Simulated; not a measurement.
# LaBi: single-point calculation

The run: single-point calculation of LaBi (Fm-3m, 2 atoms in the cell). Method and program: DFT PBEsol, scalar-relativistic, plane waves, PAW, no spin polarisation.

Figures and captions count atoms from 1; the log counts them from 0 in places.

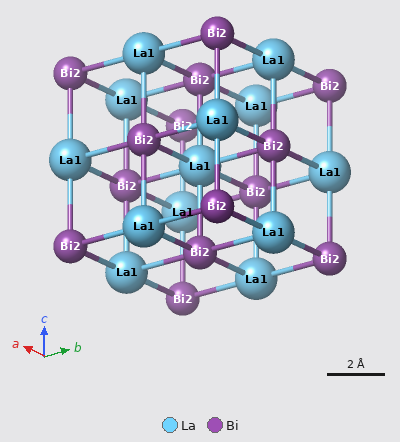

*The input geometry (ball-and-stick view of the cell 4 times as large as that of the calculation, set on its symmetry axes, seen at an oblique angle; atoms are numbered from 1 in the order of the input).*

Results in brief:

| quantity | value |
| --- | --- |
| outcome | converged |
| space group (tolerance 0.01 Å) | Fm-3m (225) |
| electrons treated | 26 |
| free energy | −18405.4004 eV |
| Fermi energy | 10.023 eV |
| gap on the k-point mesh | none (metallic) |
| pressure | −0.69 GPa |
| largest force (length of the vector) | under 0.001 eV/Å |
| hardware | 8 threads of Intel Xeon (Sapphire Rapids), 32 GiB of memory available, shared host |
| wall time | 0.57 s (CPU time 2.8 s) |
| peak memory | 0.54 GiB |

Remarks:

Spin–orbit coupling is left out, which matters for Bi.

Input:
```yaml
crystal:
  lattice:
    - [0.0, 3.2934050931, 3.2934050931]
    - [3.2934050931, 0.0, 3.2934050931]
    - [3.2934050931, 3.2934050931, 0.0]
  atoms:
    - { symbol: La, position: [0.5, 0.5, 0.5] }
    - { symbol: Bi, position: [0.0, 0.0, 0.0] }
basis:
  ecutwfc: 420
  ecutrho_ratio: 4
kpoints:
  mp_grid: { grid: [10, 10, 10] }
hamiltonian:
  xc: pbesol
scf:
  occupations: { method: gaussian, width: 0.05 }
output:
  forces: true
  stress: true
  eigenvalues: true
```

Launched with:
```bash
dft run input.yaml --threads 8 --pin off --max-ram 15360MiB --backend cpu --events-out ev --progress --plain --runs-dir out
```

What the program printed:
```
Engine: dft, x86_64-unknown-linux-gnu
Pseudopotentials: kind: paw
Pseudopotential: La, paw, valence charge 11, recommended cutoff 420 eV (normal), La.paw
Pseudopotential: Bi, paw, valence charge 15, recommended cutoff 420 eV (normal), Bi.paw
Functional definition: PBEsol
  exchange = pbesol_x
  correlation = pbesol_c
Crystal: 2 atoms, lattice volume = 71.444 Å³
Basis set: ecut = 420 eV, 1411 PW (Γ), exchange–correlation on 64×64×64 points (8 copies of the dense FFT grid, shifted against one another)
Bands: 17, of which v1, the nominal top of the filled ones, is band 13 counted from 1 (12 counted from 0)
Symmetry: 48 space group operations
Space group: Fm-3m (ITA 225), of the structure as read, at distance tolerance 4.1e-5 Å
k-points: 47 of 1000
Non-local potential: La, projectors of the file, l = 0: 3, l = 1: 2, l = 2: 2, l = 3: 3
Non-local potential: Bi, projectors of the file, l = 0: 2, l = 1: 2, l = 2: 2, l = 3: 2
PAW form: soft (Blöchl's): semilocal exchange-correlation on the pseudo side does not see the compensation charge
PAW frozen core: La, regenerated for the run's functional, and the local potential with it (the file was generated under x = pbe(κ = 0.804, μ = 0.2195149727645171), c = pbe(β = 0.06672455060314922))
PAW frozen core: Bi, regenerated for the run's functional, and the local potential with it (the file was generated under x = pbe(κ = 0.804, μ = 0.2195149727645171), c = pbe(β = 0.06672455060314922))
PAW one-centre angular grid: La, 590 points (default); XC on 64 Gauss nodes
PAW one-centre angular grid: Bi, 590 points (default); XC on 64 Gauss nodes
Initial density: superposition of atomic densities (neutral atoms: chi_scale 0, normalization atom), corrected by the library's trained network
Initial wavefunctions: pseudopotential atomic-orbital guess
Functional: x = pbesol(κ = 0.804, μ = 0.12345679012345678), c = pbesol(β = 0.046)
SCF iter   1: F=—  HF=-18405.400869 eV  |F-HF|=—  |Δ(HF+E_count)|=         —  Δρ=1.73e-3  dr2=3.47e-3  ethr=1.77e-3  ⟨swp⟩=4.1  Hψ=3376  notcnv=0
preconditioner: auto → none  [insulator: Δε(μ)=0.108 eV  Ē_g=5.326 eV  σ=0.050 eV  W_gap=0.50  n_scr=14 (ndim 8)  ℏωp=12.4 eV  f_vac=0.000  D(μ)=0.29/eV (n_scr^D=0)  ε∞_Penn≈6.4]
SCF iter   2: F=—  HF=-18405.400543 eV  |F-HF|=—  |Δ(HF+E_count)|=   3.26e-4  Δρ=9.20e-4  dr2=8.13e-4  ethr=1.33e-5  ⟨swp⟩=2.1  Hψ=1977  notcnv=0
SCF iter   3: F=—  HF=-18405.400439 eV  |F-HF|=—  |Δ(HF+E_count)|=   1.04e-4  Δρ=3.98e-4  dr2=9.94e-5  ethr=3.13e-6  ⟨swp⟩=3.0  Hψ=1614  notcnv=0
SCF iter   4: F=—  HF=-18405.400444 eV  |F-HF|=—  |Δ(HF+E_count)|=   4.71e-6  Δρ=1.82e-4  dr2=1.89e-5  ethr=3.82e-7  ⟨swp⟩=2.7  Hψ=1292  notcnv=0
SCF iter   5: F=—  HF=-18405.400449 eV  |F-HF|=—  |Δ(HF+E_count)|=   5.44e-6  Δρ=4.36e-5  dr2=1.06e-6  ethr=7.26e-8  ⟨swp⟩=2.4  Hψ=1168  notcnv=0
SCF iter   6: F=-18405.400449 eV  HF=-18405.400449 eV  |F-HF|=6.62e-10  |Δ(HF+E_count)|=   5.00e-7  Δρ=6.10e-6  dr2=2.73e-8  ethr=3.85e-10  ⟨swp⟩=4.5  Hψ=4332  notcnv=0
SCF 1 converged in 6 iterations: F = -18405.400449 eV  dr2 = 2.73e-8
  greatest PAW one-centre occupation: 0.986 electrons in one spin orbital (limit 2), on the Bi atom at site 1 (counted from 0), in its partial waves of l = 2
```

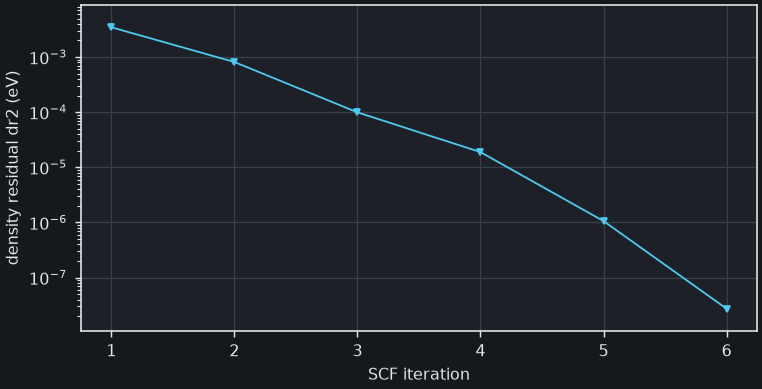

*Convergence of the self-consistent field: density residual dr2 against the SCF iteration.*

The residual falls at every step.

```
SCF converged after 6 iterations
Free energy (F): -18405.400449 eV
Harris-Foulkes:  -18405.400449 eV  (|F-HF|=6.62e-10)
Internal energy: -18405.400096 eV  (E = F + TS)
E sigma→0 (E₀):  -18405.400273 eV
Entropy (-TS):   -0.000353 eV (-0.176 meV/atom)
Fermi energy:    10.022700 eV
--- Per-component energies (eV) ---
  E_band       = -148.480501
  E_kinetic    = 495.782776
  E_local      = -1950.880192  (includes V_loc(G=0)·N_el)
  E_nonlocal   = 656.832946
  E_hartree    = 646.818407
  E_xc         = -287.764156
  E_vxc        = -290.527138  (∫ρ·V_xc dr)
  E_paw        = -15839.369186  (= ΣΔE_a)
  E_vpaw       = -353.331670  (= ΣTr[D̂ρ^β])
  E_aug_tail   = -0.000472  (compensation charges beyond the density's cutoff)
  E_ewald      = -2127.079480
  E_core_change = 0.259262  (= ΣΔE_core)
  E_smearing   = -0.000353  (= −TS)
  E_closure    = -0.000000  (closes the sum)
  Σ components = -18405.400449   (vs F -18405.400449, Δ=0.00e0)
--- Forces (eV/Å), atoms counted from 1 ---
  atom   1  La     0.00000000    -0.00000000     0.00000000
  atom   2  Bi    -0.00000000     0.00000000     0.00000000
  max |Σ_I F_I| component: 1.76e-29 eV/Å
--- Stress (GPa, compression-positive) ---
       -0.688322       0.000000      -0.000000
       -0.000000      -0.688322      -0.000000
        0.000000      -0.000000      -0.688322
  P = ⅓ Tr σ = -0.6883 GPa (-6.883 kbar)
--- Band table (eV; the first three rows and the last of 47) ---
  k-point 0: bands = ["-22.6988", "-11.6271", "-11.6271", "-11.5757", "-11.5757", "-11.5757", "-6.3127", "-6.3127", "-6.3127", "-0.4499", "10.2507", "10.2507", "10.2507", "11.2184", "11.2184", "11.2184", "11.7197"]
  k-point 1: bands = ["-22.6973", "-11.6288", "-11.6288", "-11.5756", "-11.5751", "-11.5751", "-6.3475", "-6.3094", "-6.3094", "-0.3583", "9.5987", "9.9148", "9.9148", "11.2252", "11.3257", "11.3257", "11.8263"]
  k-point 2: bands = ["-22.6934", "-11.6333", "-11.6333", "-11.5755", "-11.5737", "-11.5737", "-6.4353", "-6.3006", "-6.3006", "-0.1135", "8.5280", "9.3235", "9.3235", "11.2286", "11.5433", "11.5433", "11.9549"]
  k-point 46: bands = ["-22.6802", "-11.6350", "-11.6165", "-11.5747", "-11.5701", "-11.5644", "-6.4808", "-6.4412", "-6.3992", "0.1875", "8.3443", "8.4709", "8.6760", "11.3123", "11.7262", "11.9156", "11.9327"]
```
